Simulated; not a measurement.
## Ligand exchange: CHF3O + C3H9AlS → CHF3S + C3H9AlO

Species: CHF3O `OC(F)(F)F`, singlet; C3H9AlS `C[CH](C)[AlH][SH]`, singlet; CHF3S (trifluoromethanethiol) `FC(F)(F)S`, singlet; C3H9AlO `C[CH](C)[AlH][OH]`, singlet. The partners trade OH for SH: C–OH and Al–SH bonds give way to C–SH and Al–OH.

Shapes, held fixed at every level: PBE0-D4/def2-TZVP. Flexible molecules stand in one conformer, not always the lowest. Programs: an electronic-structure code. The zero-point and thermal change to 298 K, harmonic and unscaled (PBE0-D4/def2-TZVP), is -3.7 kJ/mol.

```tsv
level	kind	ΔH(298 K) (kJ/mol)	less CCSD(T)/CBS estimate
HF/def2-TZVPP	Hartree–Fock	+35.0	+19.0
PBE-D4/def2-TZVPP	GGA	+17.8	+1.8
r2SCAN-D4/def2-TZVPP	meta-GGA	+20.9	+4.9
BHLYP-D4/def2-TZVPP	global hybrid	+22.9	+6.9
r2SCAN0-D4/def2-TZVPP	global hybrid	+28.4	+12.4
CCSD(T)/def2-TZVPP	coupled cluster or CI	+21.5	+5.5
CCSD/def2-TZVPP	coupled cluster or CI	+22.5	+6.5
CCSD(T)/CBS estimate	coupled cluster or CI	+16.0	0.0
```

The highest level, CCSD(T)/CBS estimate, gives ΔH(298 K) = +16.0 kJ/mol; the levels span +16.0 to +35.0. The column of differences is taken from that level and isn't an error. No measured value is set beside it here. The CBS estimate extrapolates MP2 from def2-TZVPP and def2-QZVPP and adds CCSD(T) − MP2 in the triple-zeta set, cores frozen.

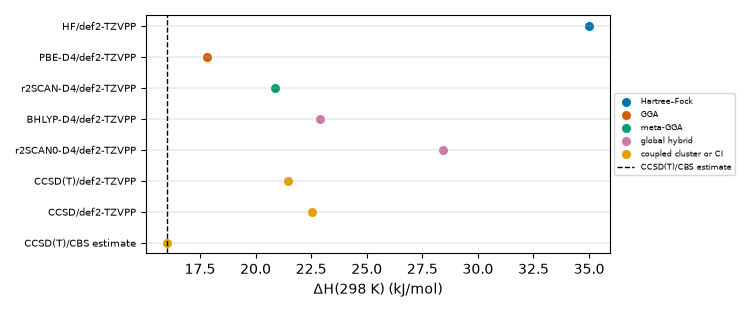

The values of the table, level by level.

Cost: 24 of the runs behind this (inputs of 6 to 14 atoms) needed 1.2 s to 15 min of wall time each (median 4.3 s), on 2 to 4 threads of AMD EPYC 7B13 or Arm Neoverse V1 (where recorded). For example: PBE-D4/def2-TZVPP single point (4 runs), 1.2 to 4 s each; PBE0-D4/def2-TZVP vibrational analysis (4 runs), 49 s to 4.6 min each. The times give a sense of scale, and aren't a controlled comparison. Some hosts were shared, and the program was a development build.
